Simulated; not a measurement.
# LaAl4Cl3: from a guess to a relaxed structure, part 3 of 3

The task: take a trial cell of LaAl4Cl3 to zero force and stress.

DFT PBE, scalar-relativistic, plane waves, PAW. The steps go on from the part before.

**4. Full relaxation**

The end of the coarse run is made exact in the group found at a tolerance of 0.06 Å and reduced to its primitive cell.

Contents of input.yaml:

```yaml
crystal:
  lattice:
    - [-3.6662571798, 3.6662571798, 3.6662571798]
    - [3.6662571798, -3.6662571798, 3.6662571798]
    - [3.6662571798, 3.6662571798, -3.6662571798]
  atoms:
    - { symbol: La, position: [0.0, 0.0, 0.0] }
    - { symbol: Al, position: [0.5, 0.5, 0.5] }
    - { symbol: Al, position: [0.5, 0.0, 0.0] }
    - { symbol: Al, position: [0.0, 0.0, 0.5] }
    - { symbol: Al, position: [0.0, 0.5, 0.0] }
    - { symbol: Cl, position: [0.0, 0.5, 0.5] }
    - { symbol: Cl, position: [0.5, 0.0, 0.5] }
    - { symbol: Cl, position: [0.5, 0.5, 0.0] }
basis:
  ecutwfc: 420
kpoints:
  mp_grid: { grid: [8, 8, 8] }
hamiltonian:
  xc: pbe
scf:
  occupations: { method: gaussian, width: 0.1 }
output:
  forces: true
  stress: true
  eigenvalues: true
  write_density: true
  write_potential: true
  elf: true
  volumetric_format: npy
relax:
  adjacent_minimum: "off"
  f_tol: 0.01
  max_steps: 80
  cell: { stress_tol: 0.05 }
```

On the command line:

```bash
> dft run input.yaml --threads 1 --pin off --max-ram 2048MiB --backend cpu --events-out ev --progress --plain --runs-dir out
```

The program printed:

```text
Warning: RAYON_NUM_THREADS=1 ignored (pool sized by the plan → 1); use --threads N
Engine: dft, aarch64-unknown-linux-gnu
Pseudopotentials: kind: paw
Pseudopotential: La, paw, valence charge 11, recommended cutoff 420 eV (normal), La.paw
Pseudopotential: Al, paw, valence charge 3, recommended cutoff 420 eV (normal), Al.paw
Pseudopotential: Cl, paw, valence charge 7, recommended cutoff 420 eV (normal), Cl.paw
Functional definition: PBE
  parameter kappa = 0.804
  parameter beta = 0.06672455060314922
  exchange = pbe_x(kappa = kappa, mu = beta*pi^2/3)
  correlation = pbe_c(beta = beta)
Crystal: 8 atoms, lattice volume = 197.119 Å³
Basis set: ecut = 420 eV, 3925 PW (Γ), exchange–correlation on 90×90×90 points (8 copies of the dense FFT grid, shifted against one another)
Bands: 30, of which v1, the nominal top of the filled ones, is band 22 counted from 1 (21 counted from 0)
Symmetry: 48 space group operations
Space group: Im-3m (ITA 229), of the structure as read, at distance tolerance 5.8e-5 Å
k-points: 29 of 512
Non-local potential: La, projectors of the file, l = 0: 3, l = 1: 2, l = 2: 2, l = 3: 3
Non-local potential: Al, projectors of the file, l = 0: 2, l = 1: 2, l = 2: 1
Non-local potential: Cl, projectors of the file, l = 0: 2, l = 1: 2, l = 2: 2
PAW form: soft (Blöchl's): semilocal exchange-correlation on the pseudo side does not see the compensation charge
PAW one-centre angular grid: La, 590 points (default); XC on 64 Gauss nodes
PAW one-centre angular grid: Al, 110 points (default); XC on 64 Gauss nodes
PAW one-centre angular grid: Cl, 110 points (default); XC on 64 Gauss nodes
Initial density: superposition of atomic densities (neutral atoms: chi_scale 0, normalization atom), corrected by the library's trained network
Initial wavefunctions: pseudopotential atomic-orbital guess
Functional: x = pbe(κ = 0.804, μ = 0.2195149727645171), c = pbe(β = 0.06672455060314922)
SCF iter   1: F=—  HF=-11639.745316 eV  |F-HF|=—  |Δ(HF+E_count)|=         —  Δρ=2.14e-3  dr2=2.34e-2  ethr=1.77e-3  ⟨swp⟩=5.4  Hψ=3745  notcnv=0
preconditioner: auto → Kerker (q_TF=auto, 2.125 Å⁻¹)  [metal: Δε(μ)=0.020 eV  Ē_g=8.537 eV  σ=0.100 eV  W_gap=0.11  n_scr=42 (ndim 8)  ℏωp=17.1 eV  f_vac=0.000  D(μ)=4.39/eV (n_scr^D=18)]
SCF iter   2: F=—  HF=-11639.738907 eV  |F-HF|=—  |Δ(HF+E_count)|=   6.41e-3  Δρ=1.20e-3  dr2=8.09e-3  ethr=5.32e-5  ⟨swp⟩=2.4  Hψ=1631  notcnv=0
SCF iter   3: F=—  HF=-11639.738118 eV  |F-HF|=—  |Δ(HF+E_count)|=   7.89e-4  Δρ=2.71e-4  dr2=4.79e-4  ethr=1.84e-5  ⟨swp⟩=2.2  Hψ=1305  notcnv=0
SCF iter   4: F=—  HF=-11639.738085 eV  |F-HF|=—  |Δ(HF+E_count)|=   3.33e-5  Δρ=1.03e-4  dr2=2.54e-5  ethr=1.09e-6  ⟨swp⟩=2.3  Hψ=1299  notcnv=0
SCF iter   5: F=—  HF=-11639.738110 eV  |F-HF|=—  |Δ(HF+E_count)|=   2.58e-5  Δρ=2.20e-5  dr2=1.66e-6  ethr=5.77e-8  ⟨swp⟩=2.7  Hψ=1414  notcnv=0  defer=2
SCF iter   6: F=-11639.738111 eV  HF=-11639.738111 eV  |F-HF|=2.15e-8  |Δ(HF+E_count)|=   2.61e-7  Δρ=4.83e-6  dr2=5.13e-8  ethr=2.27e-10  ⟨swp⟩=13.4  Hψ=7279  notcnv=0
SCF 1 converged in 6 iterations: F = -11639.738111 eV  dr2 = 5.13e-8
relax step   1: F+E_penalty+E_count = -11639.73811062 eV  Δ(F+E_penalty+E_count) = +0.000e0 eV  max|allowed force component| = 6.184e-30 eV/Å  Δτ_max = 0.0000 Å  P = -0.393 GPa  Ω = 197.119 Å³  (6 SCF iters, dr2 threshold 1.00e-7 eV, accepted)
Crystal: 8 atoms, lattice volume = 195.106 Å³
Basis set: ecut = 420 eV, 3805 PW (Γ), exchange–correlation on 90×90×90 points (8 copies of the dense FFT grid, shifted against one another)
Initial density: handed on by an earlier stage of this run
Initial wavefunctions: those handed on with the density
iter 1 solved again at ethr=1.74e-5 eV; its pass at ethr=3.10e-3 eV (dr2=7.67e-3 eV) is discarded
SCF iter   1: F=—  HF=-11639.743186 eV  |F-HF|=—  |Δ(HF+E_count)|=         —  Δρ=9.35e-4  dr2=7.67e-3  ethr=1.74e-5  ⟨swp⟩=1.1  Hψ=4320  notcnv=0
preconditioner: auto → Kerker (q_TF=auto, 2.129 Å⁻¹)  [metal: Δε(μ)=0.016 eV  Ē_g=8.572 eV  σ=0.100 eV  W_gap=0.09  n_scr=42 (ndim 8)  ℏωp=17.2 eV  f_vac=0.000  D(μ)=4.35/eV (n_scr^D=18)]
SCF iter   2: F=—  HF=-11639.741724 eV  |F-HF|=—  |Δ(HF+E_count)|=   1.46e-3  Δρ=4.87e-4  dr2=2.40e-3  ethr=1.74e-5  ⟨swp⟩=1.6  Hψ=928  notcnv=0
SCF iter   3: F=—  HF=-11639.741100 eV  |F-HF|=—  |Δ(HF+E_count)|=   6.24e-4  Δρ=1.46e-4  dr2=1.28e-4  ethr=5.46e-6  ⟨swp⟩=2.0  Hψ=1116  notcnv=0
SCF iter   4: F=—  HF=-11639.741094 eV  |F-HF|=—  |Δ(HF+E_count)|=   6.73e-6  Δρ=4.62e-5  dr2=6.81e-6  ethr=2.92e-7  ⟨swp⟩=2.1  Hψ=1304  notcnv=0
SCF iter   5: F=-11639.741094 eV  HF=-11639.741095 eV  |F-HF|=7.53e-8  |Δ(HF+E_count)|=   9.50e-7  Δρ=9.83e-6  dr2=2.81e-7  ethr=8.79e-10  ⟨swp⟩=11.2  Hψ=7531  notcnv=0
SCF 2 converged in 5 iterations: F = -11639.741094 eV  dr2 = 2.81e-7
relax step   2: F+E_penalty+E_count = -11639.74109449 eV  Δ(F+E_penalty+E_count) = -2.984e-3 eV  max|allowed force component| = 6.142e-30 eV/Å  Δτ_max = 0.0000 Å  P = -0.055 GPa  Ω = 195.106 Å³  energy of the carried Pulay correction = +1.489e-4 eV  (5 SCF iters, dr2 threshold 3.87e-7 eV, accepted)
Crystal: 8 atoms, lattice volume = 194.785 Å³
iter 1 solved again at ethr=4.30e-7 eV; its pass at ethr=3.10e-3 eV (dr2=1.89e-4 eV) is discarded
SCF iter   1: F=—  HF=-11639.741197 eV  |F-HF|=—  |Δ(HF+E_count)|=         —  Δρ=1.48e-4  dr2=1.91e-4  ethr=4.30e-7  ⟨swp⟩=1.0  Hψ=4115  notcnv=0
preconditioner: auto → Kerker (q_TF=auto, 2.129 Å⁻¹)  [metal: Δε(μ)=0.013 eV  Ē_g=8.609 eV  σ=0.100 eV  W_gap=0.07  n_scr=42 (ndim 8)  ℏωp=17.2 eV  f_vac=0.000  D(μ)=4.35/eV (n_scr^D=18)]
SCF iter   2: F=—  HF=-11639.741160 eV  |F-HF|=—  |Δ(HF+E_count)|=   3.68e-5  Δρ=7.81e-5  dr2=6.15e-5  ethr=4.30e-7  ⟨swp⟩=1.2  Hψ=892  notcnv=0
SCF iter   3: F=—  HF=-11639.741107 eV  |F-HF|=—  |Δ(HF+E_count)|=   5.30e-5  Δρ=2.34e-5  dr2=3.24e-6  ethr=1.40e-7  ⟨swp⟩=2.0  Hψ=1112  notcnv=0
SCF iter   4: F=—  HF=-11639.741173 eV  |F-HF|=—  |Δ(HF+E_count)|=   6.61e-5  Δρ=7.56e-6  dr2=1.79e-7  ethr=7.36e-9  ⟨swp⟩=2.1  Hψ=1306  notcnv=0
SCF iter   5: F=-11639.741173 eV  HF=-11639.741173 eV  |F-HF|=2.67e-9  |Δ(HF+E_count)|=   2.81e-8  Δρ=1.57e-6  dr2=7.42e-9  ethr=1.70e-11  ⟨swp⟩=7.5  Hψ=5971  notcnv=0
SCF 3 converged in 5 iterations: F = -11639.741173 eV  dr2 = 7.42e-9
relax step   3: F+E_penalty+E_count = -11639.74117283 eV  Δ(F+E_penalty+E_count) = -7.834e-5 eV  max|allowed force component| = 6.474e-30 eV/Å  Δτ_max = 0.0000 Å  P = +0.001 GPa  Ω = 194.785 Å³  energy of the carried Pulay correction = +1.728e-4 eV  (5 SCF iters, dr2 threshold 7.49e-9 eV, accepted)
Initial wavefunctions: pseudopotential atomic-orbital guess (no wavefunctions were taken with the density)
iter 1 solved again at ethr=2.17e-8 eV; its pass at ethr=3.10e-3 eV (dr2=9.56e-6 eV) is discarded
SCF iter   1: F=—  HF=-11639.740987 eV  |F-HF|=—  |Δ(HF+E_count)|=         —  Δρ=3.76e-6  dr2=8.18e-9  ethr=2.17e-8  ⟨swp⟩=4.1  Hψ=6672  notcnv=0
preconditioner: auto → Kerker (q_TF=auto, 2.129 Å⁻¹)  [metal: Δε(μ)=0.012 eV  Ē_g=8.615 eV  σ=0.100 eV  W_gap=0.07  n_scr=42 (ndim 8)  ℏωp=17.2 eV  f_vac=0.000  D(μ)=4.36/eV (n_scr^D=18)]
SCF iter   2: F=—  HF=-11639.741012 eV  |F-HF|=—  |Δ(HF+E_count)|=   2.45e-5  Δρ=1.97e-6  dr2=2.19e-9  ethr=1.86e-11  ⟨swp⟩=2.5  Hψ=1643  notcnv=0
SCF iter   3: F=—  HF=-11639.741012 eV  |F-HF|=—  |Δ(HF+E_count)|=   1.50e-8  Δρ=3.31e-7  dr2=2.07e-10  ethr=4.98e-12  ⟨swp⟩=2.0  Hψ=1479  notcnv=0
SCF iter   4: F=-11639.741012 eV  HF=-11639.741012 eV  |F-HF|=9.09e-12  |Δ(HF+E_count)|=  2.02e-10  Δρ=1.06e-7  dr2=3.18e-11  ethr=1.00e-12  ⟨swp⟩=8.1  Hψ=4274  notcnv=0
SCF 4 converged in 4 iterations: F = -11639.741012 eV  dr2 = 3.18e-11
relax step   4: F+E_penalty+E_count = -11639.74101200 eV  Δ(F+E_penalty+E_count) = +1.608e-4 eV  max|allowed force component| = 6.239e-30 eV/Å  Δτ_max = 0.0000 Å  P = -0.000 GPa  Ω = 194.785 Å³  stress off target by 4.17e-4 GPa  SCF on the basis re-selected at this cell (its energy is not comparable with the rows above)  (4 SCF iters)
basis re-selected at this cell: Δ(F+E_penalty+E_count) = +1.608e-4 eV, ΔP = -0.001 GPa vs the last step (what re-selecting the basis moved, of the pressure what is left beyond the Pulay correction that the steps carried, after the strain that the cell walked since its last selection, with what the two solves' SCF thresholds leave and, on support functions, any second-order correction that the steps lacked; it is no measure of the basis error at this ecutwfc). This SCF's stress stands 4.17e-4 GPa from its target on what of the cell is left free (relax.cell.stress_tol is 5.00e-2 GPa) and its largest allowed force component is 6.24e-30 eV/Å (relax.f_tol is 1.00e-2 eV/Å): within both
SCF converged after 4 iterations
Free energy (F): -11639.741012 eV
Harris-Foulkes:  -11639.741012 eV  (|F-HF|=9.09e-12)
Internal energy: -11639.719221 eV  (E = F + TS)
E sigma→0 (E₀):  -11639.730116 eV
Entropy (-TS):   -0.021791 eV (-2.724 meV/atom)
Fermi energy:    6.329994 eV
--- Per-component energies (eV) ---
  E_band       = -90.729131
  E_kinetic    = 748.221740
  E_local      = -1158.943510  (includes V_loc(G=0)·N_el)
  E_nonlocal   = 226.222321
  E_hartree    = 388.915814
  E_xc         = -611.283452
  E_vxc        = -618.092140  (∫ρ·V_xc dr)
  E_paw        = -9260.783863  (= ΣΔE_a)
  E_vpaw       = -65.969396  (= ΣTr[D̂ρ^β])
  E_aug_tail   = 0.000267  (compensation charges beyond the density's cutoff)
  E_ewald      = -1972.068537
  E_smearing   = -0.021791  (= −TS)
  E_closure    = 0.000000  (closes the sum)
  Σ components = -11639.741012   (vs F -11639.741012, Δ=0.00e0)
--- Forces (eV/Å), atoms counted from 1 ---
  atom   1  La    -0.00000000     0.00000000    -0.00000000
  atom   2  Al     0.00000000     0.00000000     0.00000000
  atom   3  Al     0.00000000     0.00000000    -0.00000000
  atom   4  Al    -0.00000000     0.00000000    -0.00000000
  atom   5  Al     0.00000000    -0.00000000     0.00000000
  atom   6  Cl     0.00000000    -0.00000000     0.00000000
  atom   7  Cl     0.00000000     0.00000000     0.00000000
  atom   8  Cl     0.00000000    -0.00000000    -0.00000000
  max |Σ_I F_I| component: 1.57e-29 eV/Å
--- Stress (GPa, compression-positive) ---
       -0.000417      -0.000000       0.000000
        0.000000      -0.000417      -0.000000
        0.000000      -0.000000      -0.000417
  P = ⅓ Tr σ = -0.0004 GPa (-0.004 kbar)
--- Band table (eV; the first three rows and the last of 29) ---
  k-point 0: bands = ["-26.1812", "-9.9955", "-9.9955", "-9.9955", "-9.8117", "-9.4031", "-9.4031", "0.8204", "0.8204", "0.8204", "1.0804", "1.5307", "1.5307", "1.5307", "2.3905", "2.3905", "2.3905", "2.9092", "2.9092", "2.9092", "7.6118", "7.6118", "7.6555", "7.6555", "7.6555", "8.0169", "8.1225", "8.1225", "8.1225", "8.7355"]
  k-point 1: bands = ["-26.1811", "-10.0323", "-10.0063", "-9.9967", "-9.7635", "-9.4116", "-9.3915", "0.6991", "0.7000", "0.8160", "0.8877", "1.4320", "1.5221", "1.7232", "2.6037", "2.6142", "2.7366", "2.8296", "2.9086", "2.9439", "7.2898", "7.3840", "7.4316", "7.6291", "7.8583", "7.9823", "8.0702", "8.1079", "8.1113", "8.5817"]
  k-point 2: bands = ["-26.1810", "-10.0885", "-10.0306", "-9.9994", "-9.6762", "-9.4355", "-9.3649", "0.2912", "0.4819", "0.7431", "1.0740", "1.2793", "1.5073", "1.7999", "2.6107", "2.8998", "3.0902", "3.1145", "3.1533", "3.4613", "6.6652", "6.8012", "7.0675", "7.4735", "7.8734", "7.9411", "8.0570", "8.1193", "8.1303", "8.4379"]
  k-point 28: bands = ["-26.1806", "-10.0117", "-10.0117", "-10.0117", "-9.6374", "-9.6374", "-9.3148", "-0.2364", "-0.2364", "-0.2364", "1.9013", "1.9013", "1.9013", "2.9520", "2.9520", "2.9520", "4.4220", "4.7108", "5.1109", "5.1109", "5.1109", "5.2042", "5.2042", "5.2042", "5.7242", "5.7242", "8.3108", "8.3108", "8.3108", "8.5219"]
--- Relaxed structure (3 steps of the walk, 3 accepted, 1 SCFs on fresh bases) ---
  F+E_penalty+E_count = -11639.74101200 eV   max|allowed force component| = 6.239e-30 eV/Å   (the final SCF, on the basis selected at the relaxed cell)
  cell:  # Å, volume = 194.7850 Å³
    - [-3.6517285017510317, 3.6517285017510317, 3.6517285017510317]
    - [3.6517285017510317, -3.6517285017510317, 3.6517285017510317]
    - [3.6517285017510317, 3.6517285017510317, -3.6517285017510317]
  atoms:
    - { symbol: La, position: [8.208004486642157e-37, -1.4107507711975214e-36, -1.513350827284725e-36] }
    - { symbol: Al, position: [0.5, 0.5, 0.5] }
    - { symbol: Al, position: [0.5, 0.0, 0.0] }
    - { symbol: Al, position: [0.0, 0.0, 0.5] }
    - { symbol: Al, position: [0.0, 0.5, 0.0] }
    - { symbol: Cl, position: [-8.885952747219929e-36, 0.5, 0.5] }
    - { symbol: Cl, position: [0.5, -2.63676862480634e-35, 0.5] }
    - { symbol: Cl, position: [0.5, 0.5, -7.22904463965167e-35] }
```

It took 48 s on 1 thread of Arm Neoverse V1, shared host; peak memory 0.51 GiB.

The steps of the relaxation:

| step | energy from step 1 (eV/cell) | largest force component (eV/Å) | pressure (GPa) | volume (Å³) |
| --- | --- | --- | --- | --- |
| 1 | 0.0000 | 0.0000 | -0.39 | 197.12 |
| 2 | -0.0030 | 0.0000 | -0.05 | 195.11 |
| 3 | -0.0031 | 0.0000 | 0.00 | 194.79 |
| 4 | -0.0029 | 0.0000 | 0.00 | 194.79 |

Step 1 is the start. Step 4 repeats the geometry before it on a plane-wave basis chosen anew for that cell, so its energy need not be comparable with the rows above.

Lengths and angles in the start's conventional setting:

|  | before | after | change |
| --- | --- | --- | --- |
| a (Å) | 7.333 | 7.303 | -0.4 % |
| b (Å) | 7.333 | 7.303 | -0.4 % |
| c (Å) | 7.333 | 7.303 | -0.4 % |
| volume (Å³/atom) | 24.64 | 24.35 | -1.2 % |
| shortest distance (Å) | 3.175 | 3.162 | -0.4 % |
| space group (0.01 Å) | Im-3m | Im-3m | same |

The run keeps the 48 symmetry operations of the start, so it could not have lowered the symmetry.

Axes a, b and c in the maps are those of this run's conventional cell (a, b, c = 7.303, 7.303, 7.303 Å).

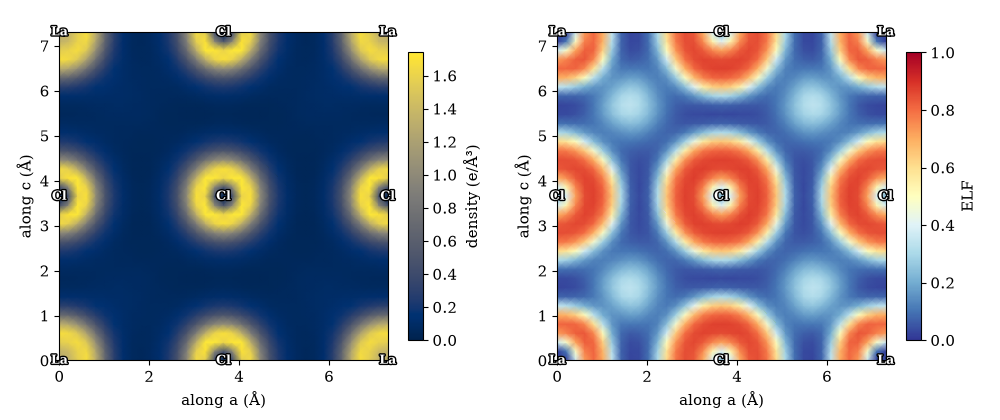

Density (left) and ELF (right) in a lattice plane of the grid's cell (edges 7.30 and 7.30 Å, at 0.000 of the third edge), which holds La and Cl. Only atoms in the plane are labelled. Both are smooth fields of the valence electrons: close to the nuclei they are not physical.

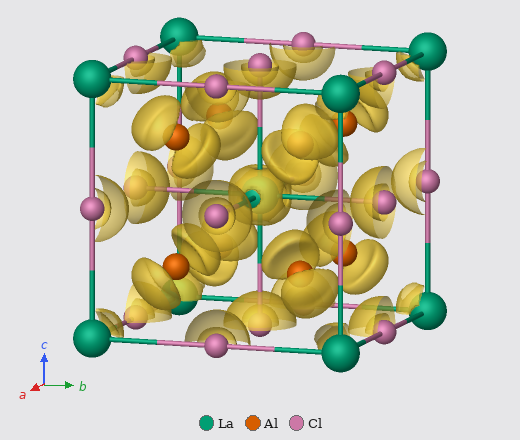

Surface of ELF = 0.82, drawn in one cell.

The highest ELF values outside the cores: 0.95 in the shell around Al, 1.0 Å from Al; 0.88 in the shell around Cl, 0.7 Å from Cl.

**5. What came out**

The summary covers parts 1 to 3. Changes of volume or cell count from the first structure of part 1.

| quantity | value |
| --- | --- |
| symmetry at the end (tolerance 0.05 Å) | space group Im-3m (No. 229) |
| conventional cell | a = 7.303 Å, b = 7.303 Å, c = 7.303 Å, α = 90.00°, β = 90.00°, γ = 90.00° |
| volume | 24.35 Å³/atom |
| energy over the elements (uncorrected; H, N, O, F and Cl as molecules) | -0.16 eV/atom |
| gap on the mesh | none (metal) |

In words: The symmetry goes from space group I-43m (No. 217) to space group Im-3m (No. 229), and the volume per atom grows by 5.1 % from the first guess. A negative formation energy is needed for stability but isn't enough; other structures and compounds were not set against it here. No finished test with a distortion of lower symmetry is shown, so the end may be a saddle point. The runs treat La without spin-orbit coupling.
